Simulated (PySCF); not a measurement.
**FH₁₀NSi₄: density, localisation and related maps**

The calculation's input:

```
{"job": {"kind": "nmr", "xc": "PBE0", "basis": "pcSseg-1"}, "charge": 0, "multiplicity": 1}
F      3.850270     0.280065    -0.249618
Si     2.517025     0.008977     0.630381
Si     0.770120    -0.114185    -0.855363
N     -0.724433    -0.022910     0.055518
Si    -1.329188     1.515602     0.602581
Si    -1.699024    -1.447028     0.283447
H      2.883378    -1.207101     1.361391
H      2.553000     1.117692     1.586320
H      0.725214    -1.373998    -1.615338
H      0.729745     0.955220    -1.868084
H     -2.487563     1.914798    -0.200397
H     -1.710126     1.381456     2.009203
H     -0.238709     2.480586     0.458526
H     -2.519812    -1.241882     1.474215
H     -0.781115    -2.570179     0.474411
H     -2.546382    -1.668169    -0.891120
```

Command:

```sh
OMP_NUM_THREADS=1 python probes_run.py task.json out
```

Geometry: GFN2-xTB.

Method: PBE0/pcSseg-1, SCF density, gas phase, non-relativistic (PySCF 2.14.0).

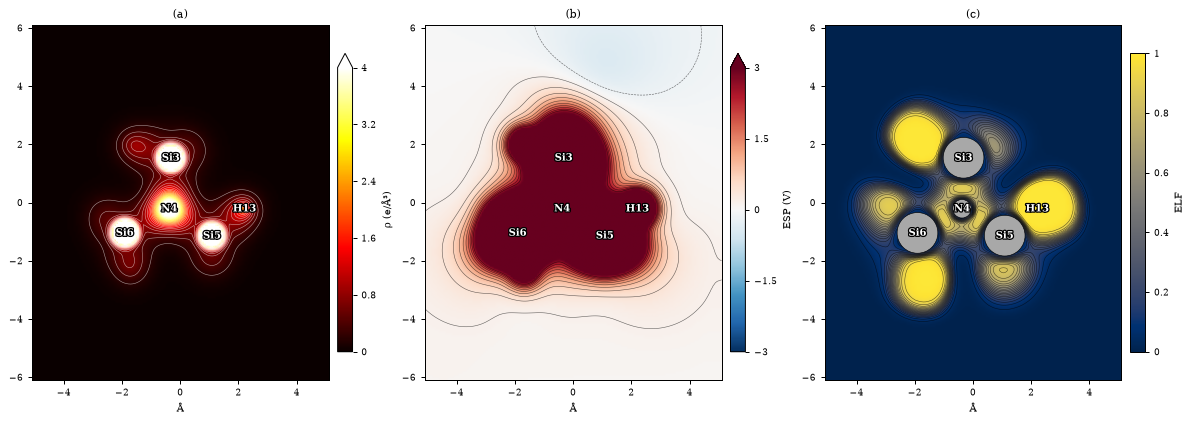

Figure 1. (a) electron density; (b) molecular electrostatic potential; (c) ELF on the plane of atoms Si3, N4 and Si6. Grey discs cover the atomic cores in the ELF map.

> Interpret the plot.

The plane passes through Si, N and H nuclei. Si–N (1.74 Å): ρ is about 1 e/Å³ halfway; the ELF peaks at about 0.90 between the atoms: a polar covalent bond. Si–H (1.46 Å): ρ is about 0.82 e/Å³ halfway; the ELF climbs to about 1 towards the hydrogen, as it does in any bond to H. In this plane, outside the dense part of the molecule, the potential is most negative (−0.4 V) near F1, which lies off the plane.

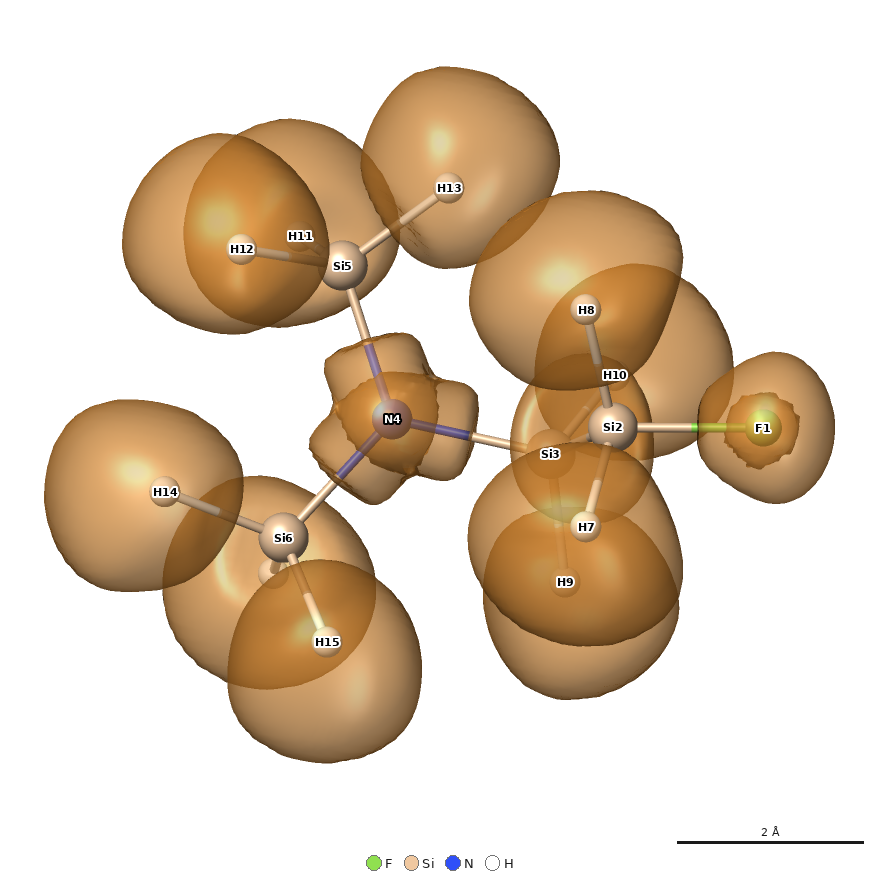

Figure 2. Isosurface of the ELF at 0.75 (orange), seen at a tilt. Core shells and regions of very low density are left out.

> Identify the bonds, lone pairs and shells in this picture.

The surface consists of one region between bonded Si–Si atoms (shared pairs), ten regions around hydrogen nuclei, one region on N in which the atom's valence shell and bonds are merged and one region wrapped around F (its lone pairs, merged into a ring or cap). Along the contacts the grid gives the following. Si–F (1.62 Å): the ELF peaks at about 0.85 in the valence shell of F, 0.6 Å from its nucleus, and is about 0.50 at the midpoint.

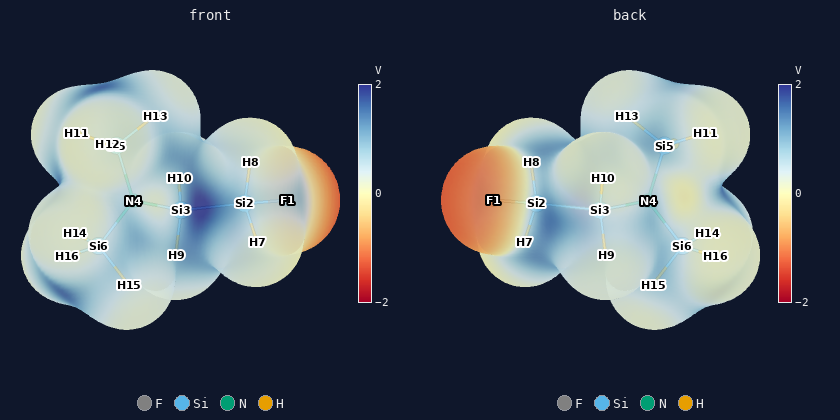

Figure 3. The molecular electrostatic potential painted on the density surface at 0.002 e/bohr³, seen from the front and from behind; the colour scale runs from red (negative) to blue (positive).

> Where is the surface potential most negative and most positive?

The most negative region (about −1.2 V) lies over F1, the most positive (about +1.8 V) over Si2.

> What dipole moment does the calculation give?

Its dipole moment is 2.01 D.

The PBE0/pcSseg-1 NMR shielding run behind this (16 atoms in its input) took 32 s (wall time) on one thread of Arm Neoverse V1, with a peak memory of 0.82 GiB. The host was shared, so the time is rough.
